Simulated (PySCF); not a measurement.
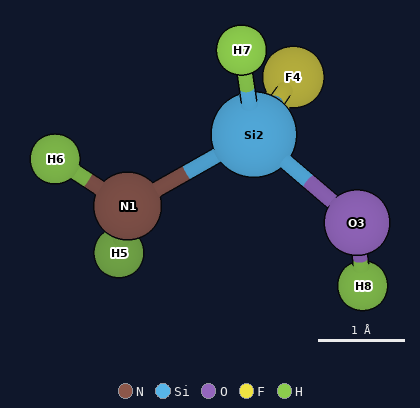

Fig. 1: The structure as given in the input (ball-and-stick view, seen at a tilt; atoms are numbered from 1 in the order of the input).

**Run report: SiNH₄OF, frequency calculation**

System: SiNH₄OF, SMILES N[SiH](O)F.
Method: HF/STO-6G, RHF, SS(V)PE solvent methanol (PySCF 2.14.0).

The geometry was optimised with HF/STO-6G symmetrised. Figures and captions count atoms from 1; the log counts them from 0 in places.

The input (input.py):
```python
from pyscf import gto, scf, solvent, symm
from pyscf.hessian import thermo

molecule = gto.Mole()
molecule.atom = '''
N     -1.399724     0.849803     0.207915
Si     0.203248     0.269483     0.110725
O      0.449850    -0.978658     1.159808
F      0.499802    -0.292861    -1.353780
H     -2.120935     0.290873    -0.238137
H     -1.544437     1.815294    -0.069314
H      1.112401     1.305487     0.434247
H     -0.220622    -1.675073     1.005677
'''
molecule.max_memory = 1860
molecule.verbose = 3
molecule.charge = 0
molecule.basis = 'sto-6g'
molecule.build()

mf = scf.RHF(molecule)
mf = mf.PCM()
mf.with_solvent.method = 'SS(V)PE'
mf.with_solvent.eps = 32.613
mf.kernel()

etot = mf.e_tot
print('Final energy', etot)
hess = mf.Hessian().kernel()
modes = thermo.harmonic_analysis(molecule, hess)
thermo.dump_normal_mode(molecule, modes)
symm.geom.TOLERANCE = 1e-3  # for the symmetry number
th = thermo.thermo(mf, modes['freq_au'], 350, 101325)
thermo.dump_thermo(molecule, th)
```

Machine: 1 thread of Arm Neoverse V2, 24 GiB of memory available, shared host.

Launch command:
```bash
OMP_NUM_THREADS=1 python input.py
```

What the program printed:
```
WARN: PCM is an experimental feature. It is still in testing.
Features and APIs may be changed in the future.

converged SCF energy = -518.074569687053
Final energy -518.074569687053
Mode                                 0                   1                   2
Irrep
Freq [cm^-1]                      158.2911            222.0843            309.2386
Reduced mass [au]                   1.0836              1.1294              3.3501
Force const [Dyne/A]                0.0160              0.0328              0.1888
Char temp [K]                     227.7457            319.5298            444.9255
Normal mode                   x     y     z       x     y     z       x     y     z
       0   N                 0.01  0.03  0.04    0.00 -0.04  0.04    0.01 -0.01 -0.11
       1  Si                 0.00 -0.00 -0.01    0.02 -0.01 -0.02    0.04 -0.03  0.05
       2   O                -0.04 -0.01 -0.00   -0.02 -0.00 -0.00    0.04 -0.02  0.06
       3   F                 0.02  0.01 -0.01    0.02  0.03 -0.03   -0.11  0.08 -0.02
       4   H                -0.09 -0.30  0.61    0.01 -0.09  0.08    0.13 -0.08 -0.22
       5   H                -0.08 -0.17 -0.62   -0.04 -0.06 -0.02    0.09 -0.07 -0.39
       6   H                 0.01 -0.00 -0.03    0.04 -0.02 -0.05    0.06 -0.06  0.07
       7   H                 0.06 -0.07 -0.14   -0.58  0.40  0.60    0.02 -0.01  0.10
Mode                                 3                   4                   5
Irrep
Freq [cm^-1]                      347.8040            381.1524            540.6644
Reduced mass [au]                   5.8178              4.5043              1.7360
Force const [Dyne/A]                0.4146              0.3855              0.2990
Char temp [K]                     500.4126            548.3934            777.8957
Normal mode                   x     y     z       x     y     z       x     y     z
       0   N                 0.04 -0.08  0.05   -0.01  0.08  0.00   -0.10  0.02  0.13
       1  Si                 0.04 -0.02 -0.03   -0.07 -0.09 -0.02    0.02 -0.00 -0.01
       2   O                -0.11  0.07  0.11    0.07  0.01  0.07   -0.01  0.01 -0.00
       3   F                -0.01  0.05 -0.08    0.06  0.05 -0.05    0.03 -0.02 -0.02
       4   H                 0.04 -0.04 -0.01   -0.15  0.20  0.09    0.23  0.05 -0.51
       5   H                -0.02 -0.04  0.23    0.14  0.10 -0.00    0.20 -0.06 -0.42
       6   H                 0.06 -0.04 -0.04   -0.09 -0.07 -0.01    0.04 -0.01 -0.04
       7   H                 0.13 -0.10 -0.18    0.14 -0.08  0.21    0.02 -0.01 -0.04
Mode                                 6                   7                   8
Irrep
Freq [cm^-1]                      849.8416            927.8768            971.6133
Reduced mass [au]                   5.8949              1.1822              1.7159
Force const [Dyne/A]                2.5084              0.5997              0.9544
Char temp [K]                    1222.7329           1335.0081           1397.9352
Normal mode                   x     y     z       x     y     z       x     y     z
       0   N                -0.09  0.05 -0.02   -0.05  0.04 -0.01   -0.03  0.02 -0.01
       1  Si                 0.03  0.06  0.01    0.01 -0.02  0.01    0.00 -0.01 -0.06
       2   O                 0.03 -0.11  0.10   -0.00  0.06 -0.04    0.01 -0.05  0.03
       3   F                 0.02 -0.04 -0.09    0.01 -0.01 -0.01   -0.00  0.05  0.10
       4   H                -0.09 -0.03  0.07    0.10 -0.16  0.00    0.04 -0.05 -0.04
       5   H                -0.27  0.06  0.11   -0.37  0.02  0.09   -0.15  0.01  0.05
       6   H                 0.04  0.07 -0.03    0.49 -0.53  0.31    0.33 -0.11 -0.64
       7   H                -0.07 -0.01 -0.06    0.12 -0.09  0.15   -0.01 -0.02 -0.06
Mode                                 9                  10                  11
Irrep
Freq [cm^-1]                     1041.7708           1078.8602           1174.1543
Reduced mass [au]                   3.0377              2.4247              1.2910
Force const [Dyne/A]                1.9424              1.6628              1.0486
Char temp [K]                    1498.8763           1552.2396           1689.3467
Normal mode                   x     y     z       x     y     z       x     y     z
       0   N                 0.13 -0.01  0.02   -0.01 -0.00 -0.02    0.01  0.08  0.01
       1  Si                -0.10  0.05  0.01   -0.00 -0.03  0.11    0.03 -0.06  0.00
       2   O                 0.01 -0.04  0.03   -0.02  0.06 -0.06   -0.01  0.01 -0.02
       3   F                 0.02 -0.01 -0.04    0.02 -0.02 -0.07   -0.00  0.01  0.01
       4   H                 0.41 -0.23 -0.16   -0.05  0.02  0.02    0.34 -0.26 -0.11
       5   H                -0.08 -0.07 -0.03    0.02  0.01  0.03   -0.51  0.03  0.09
       6   H                 0.10 -0.09 -0.10    0.14  0.07 -0.59   -0.41  0.34 -0.05
       7   H                 0.02 -0.06  0.04   -0.01  0.07 -0.09    0.05 -0.06  0.10
Mode                                12                  13                  14
Irrep
Freq [cm^-1]                     1292.0981           1981.1200           2904.1796
Reduced mass [au]                   1.1517              1.0993              1.0438
Force const [Dyne/A]                1.1329              2.5421              5.1869
Char temp [K]                    1859.0415           2850.3906           4178.4678
Normal mode                   x     y     z       x     y     z       x     y     z
       0   N                -0.01 -0.02 -0.00    0.07 -0.03  0.03    0.00  0.00  0.00
       1  Si                 0.02  0.04  0.00   -0.00  0.00  0.00   -0.02 -0.03 -0.01
       2   O                -0.05 -0.03 -0.03    0.00 -0.00  0.00    0.00  0.00 -0.00
       3   F                -0.00 -0.00 -0.00    0.00 -0.00 -0.00   -0.00  0.00  0.00
       4   H                -0.08  0.07  0.02   -0.29  0.58 -0.18    0.00 -0.00 -0.00
       5   H                 0.10 -0.00 -0.01   -0.58 -0.20 -0.27   -0.00 -0.00 -0.00
       6   H                 0.00  0.11 -0.14    0.01 -0.01 -0.01    0.62  0.72  0.23
       7   H                 0.35 -0.52  0.64   -0.00  0.00 -0.00   -0.00  0.00 -0.00
Mode                                15                  16                  17
Irrep
Freq [cm^-1]                     3999.9073           4171.6123           4258.2984
Reduced mass [au]                   1.0555              1.0935              1.0673
Force const [Dyne/A]                9.9492             11.2117             11.4030
Char temp [K]                    5754.9761           6002.0213           6126.7433
Normal mode                   x     y     z       x     y     z       x     y     z
       0   N                 0.05 -0.02  0.03    0.03  0.07  0.01   -0.00  0.00  0.00
       1  Si                -0.00  0.00  0.00    0.00  0.00 -0.00    0.00 -0.00  0.00
       2   O                 0.00  0.00  0.00   -0.00 -0.00  0.00    0.04  0.05  0.01
       3   F                -0.00  0.00 -0.00    0.00 -0.00 -0.00   -0.00 -0.00  0.00
       4   H                -0.51 -0.40 -0.29   -0.47 -0.35 -0.28   -0.00 -0.00 -0.00
       5   H                -0.09  0.64 -0.15    0.10 -0.66  0.19    0.00 -0.00  0.00
       6   H                -0.00  0.00 -0.00   -0.00 -0.00 -0.00   -0.00 -0.00 -0.00
       7   H                -0.00 -0.00 -0.00    0.00  0.00  0.00   -0.65 -0.70 -0.13
temperature 350.0000 [K]
pressure 101325.00 [Pa]
Rotational constants [GHz] 6.95647 6.37687 3.91806
Symmetry number 1
Zero-point energy (ZPE) 0.06062 [Eh]   159166.540 [J/mol]
                           tot       elec      trans        rot        vib
Entropy [J/mol/K]       321.139      0.000    166.903    106.719     47.516
Cv [J/mol/K]             83.114      0.000     12.472     12.472     58.170
Cp [J/mol/K]             91.428      0.000     20.786     12.472     58.170
Internal energy [J/mol]                      4365.091   4365.091 169066.399
Internal energy [Eh]   -518.00685  -518.07457
Enthalpy [J/mol]                             7275.152   4365.091 169066.399
Enthalpy [Eh]          -518.00574
Gibbs free energy [J/mol]                  -51141.067 -32986.587 152435.701
Gibbs free energy [Eh] -518.04855
```

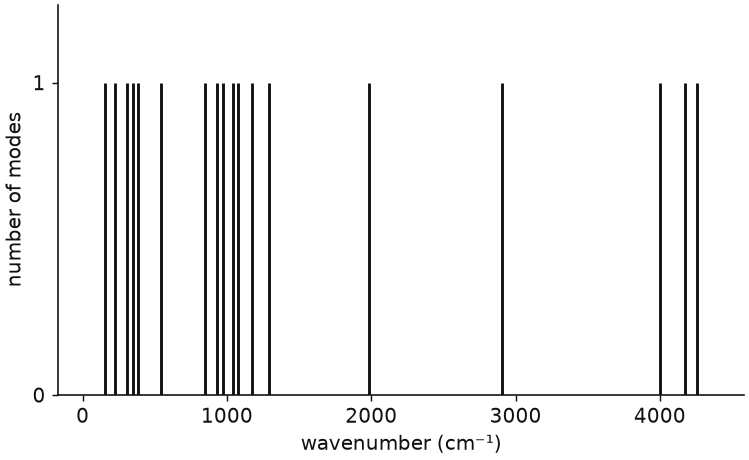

Fig. 2: Harmonic vibrational wavenumbers from the force constants; neighbouring modes closer than 19 cm⁻¹ are counted in one stick. 18 modes from 158 to 4258 cm⁻¹, none imaginary.

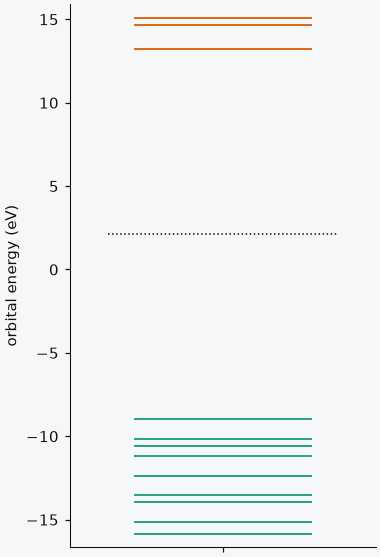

Fig. 3: Orbital energies near the frontier; the dotted line parts filled from empty levels, and levels within 0.02 eV of each other stand side by side. Highest filled −8.98 eV, lowest empty 13.24 eV, 22.22 eV apart.

Results in brief:

```tsv
quantity	value
outcome	converged
total energy	−518.074570 hartree
solvation energy	−0.009010 hartree
basis functions	28
HOMO	−8.98 eV
LUMO	13.24 eV
zero-point energy	0.060623 hartree
dipole moment	1.89 D
wavenumbers, lowest and highest	158 and 4258 cm⁻¹
wall time	1.8 min
peak memory	0.82 GiB
```
